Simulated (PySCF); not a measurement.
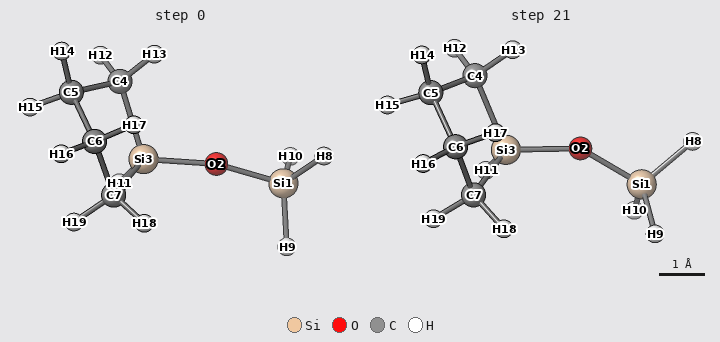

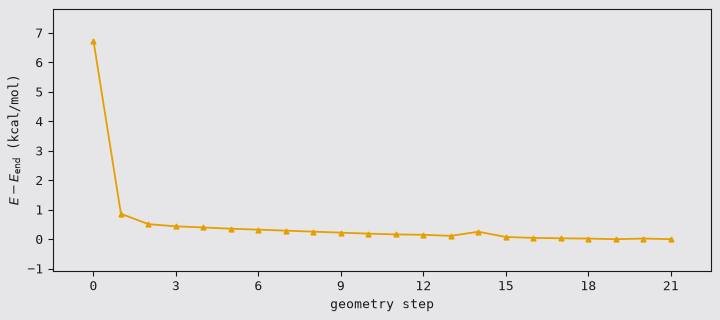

First and last geometry of a relaxation of C$_{4}$H$_{12}$OSi$_{2}$, with the history of the run. The picture is a ball-and-stick view, seen at a tilt.

The start comes from GFN2-xTB. Its atoms were then displaced at random by about 0.01 Å.

The calculation used PBE0-D3(BJ)/def2-SVP geometry optimisation, gas phase in PySCF 2.14.0, density-fitted response routines. 

Question: Read the history and describe the run.

Answer: It converged. H10 moves most after the best rigid fit: 1.26 Å. By element the largest moves are H 1.26 Å, O 0.36 Å, Si 0.22 Å, C 0.19 Å. Some distances before and after: Si1–H9 1.423 → 1.495 Å, Si3–H11 1.450 → 1.497 Å, O2–Si3 1.637 → 1.668 Å, Si1–H10 1.465 → 1.496 Å. Among the angles between lasting bonds that change: Si1–O2–Si3 160.9° → 145.2°, Si3–C4–H13 114.9° → 107.1°, O2–Si1–H10 105.9° → 110.5°. Among other motions, torsion angles change about O2–Si3 by about 30°, Si1–O2 by about 25°. The energy falls by 6.74 kcal/mol in 21 geometry steps.

The PBE0-D3(BJ)/def2-SVP geometry optimisation behind this (19 atoms in its input) took 7.2 min of wall time on one thread of Arm Neoverse N1, with a peak memory of 0.69 GiB. The host was shared with other jobs.
